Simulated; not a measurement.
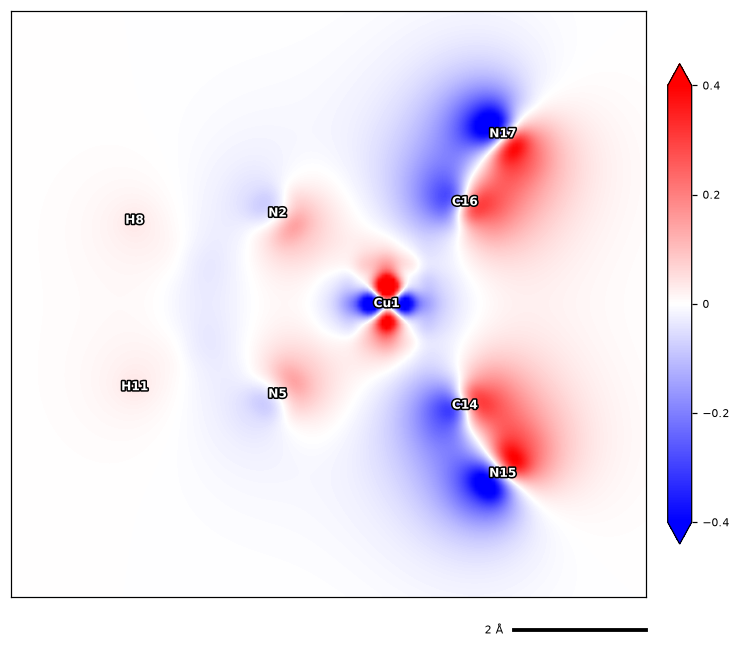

Figure 1: C$_{4}$H$_{8}$CuN$_{4}$ (Cu(en)(CN)2) (doublet). The HOMO−1 (α) on the plane of atoms C14, Cu1 and C16 (values in Å⁻³ᐟ²; the overall sign is arbitrary).

Geometry: PBE-D4/def2-SVP.

All numbers below come from UKS PBE0-D4/def2-TZVP.

```xyz
17

Cu   -0.9570   -0.9544   -0.0251
N     1.1802   -0.7567    0.0706
C     1.6092    0.6075   -0.2677
C     0.6044    1.5991    0.3262
N    -0.7517    1.1848   -0.0602
H     1.4276   -1.0278    1.0329
H     1.5765   -1.4843   -0.5384
H     2.6383    0.8472    0.0791
H     1.6134    0.6988   -1.3739
H     0.6655    1.5727    1.4342
H     0.8568    2.6363    0.0141
H    -0.9957    1.4579   -1.0230
H    -1.4943    1.5683    0.5390
C    -2.8692   -0.6994   -0.2017
N    -3.9993   -0.3739   -0.2896
C    -0.7117   -2.8713    0.1078
N    -0.3929   -4.0046    0.1758
```

### Where does this orbital lie, and at what energy?

Its weight (Hirshfeld) is mainly on N17 (about 25 %), N15 (about 25 %), C14 (about 20 %), C16 (about 20 %) and Cu1 (about 10 %). Its energy is −8.25 eV.

The PBE0-D4/def2-TZVP single point behind this (17 atoms in its input) took 36 s on 4 threads of Arm Neoverse V2. Launch command: `dft run in.yaml --threads 4 --pin off --events-out ev --progress --plain --max-ram 6963MiB`. The host was shared with other jobs. The program was a development build.
